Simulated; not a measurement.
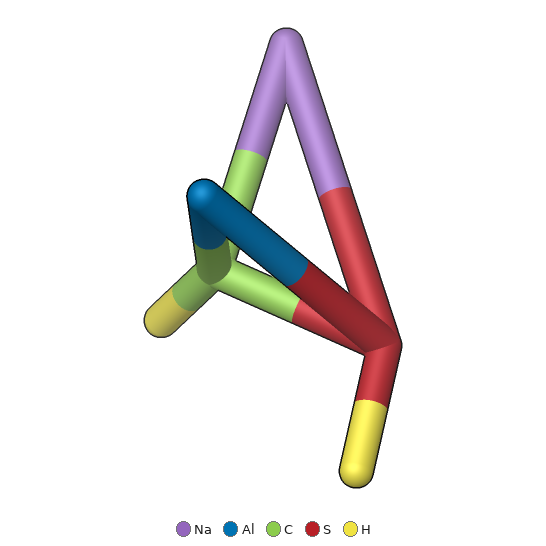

Stick drawing of a structure.

What does the picture show?

Formula CH2AlNaS. This geometry has C1 symmetry.

More results for the same structure follow; atom numbers are the same in all pictures, views and colours differ. Computed geometry: PBE0-D4/def2-TZVP optimisation. No frequency run is at hand to confirm it as a minimum.

Geometry

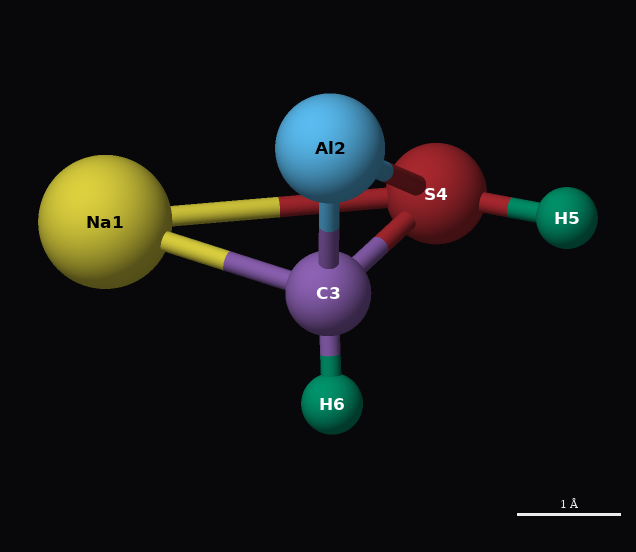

Numbered structure. No frequency run is at hand to confirm it as a minimum.

Estimate the angles C3–Na1–S4, C3–Al2–S4, Na1–C3–Al2, Na1–C3–S4, Na1–C3–H6, Al2–C3–S4, Al2–C3–H6, S4–C3–H6, Na1–S4–Al2, Na1–S4–C3, Na1–S4–H5, Al2–S4–C3, Al2–S4–H5, C3–S4–H5.

```
     angle  degrees
 C3–Na1–S4     33.3
 C3–Al2–S4     43.3
Na1–C3–Al2     90.6
 Na1–C3–S4     99.8
 Na1–C3–H6    104.8
 Al2–C3–S4     90.6
 Al2–C3–H6    148.2
  S4–C3–H6    113.3
Na1–S4–Al2     62.1
 Na1–S4–C3     46.9
 Na1–S4–H5    151.6
 Al2–S4–C3     46.1
 Al2–S4–H5     96.6
  C3–S4–H5    105.0
```

Electronic properties

No frequency run is at hand to confirm it as a minimum. Method: RKS PBE0-D4/def2-TZVPP.

> Estimate the HOMO energy (Kohn–Sham orbital).

−4.78 eV.

> Give the LUMO energy (Kohn–Sham orbital) at this level.

−1.65 eV.

Dipole moment

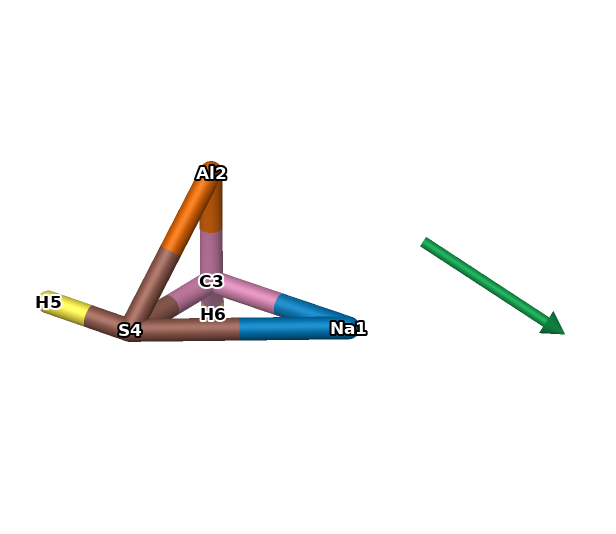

The arrow beside the molecule shows the direction of the dipole moment, from the negative to the positive end (its length means nothing). No frequency run is at hand to confirm it as a minimum. Level of theory: RKS PBE0-D4/def2-TZVP.

> How large is the dipole moment?

6.74 D; it points from the side of H5 to the side of Na1 (the outermost atoms at the two ends).

Charges

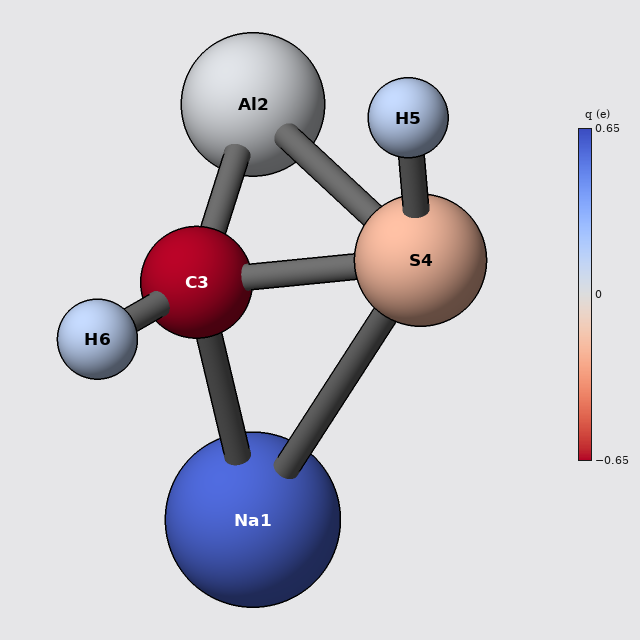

Atoms are coloured by their Mulliken charges. No frequency run is at hand to confirm it as a minimum. Level of theory: RKS PBE0-D4/def2-TZVP.

List the Mulliken charges.

```tsv
atom	value (e)
Na1	0.57
Al2	0.02
C3	−0.65
S4	−0.20
H5	0.13
H6	0.14
```

Mulliken values depend strongly on the basis set and can even reverse the polarity of a bond.

Wall times with 6 atoms in the input: PBE0-D4/def2-TZVPP, 3.9 s; PBE0-D4/def2-TZVP, 39 s. They ran on 2 threads of Arm Neoverse V2. Launch command: `dft run in.yaml --threads 2 --pin off --events-out ev --progress --plain --max-ram 4352MiB`. The times give a sense of scale, and aren't a controlled comparison. The hosts were shared with other jobs. The program was a development build.
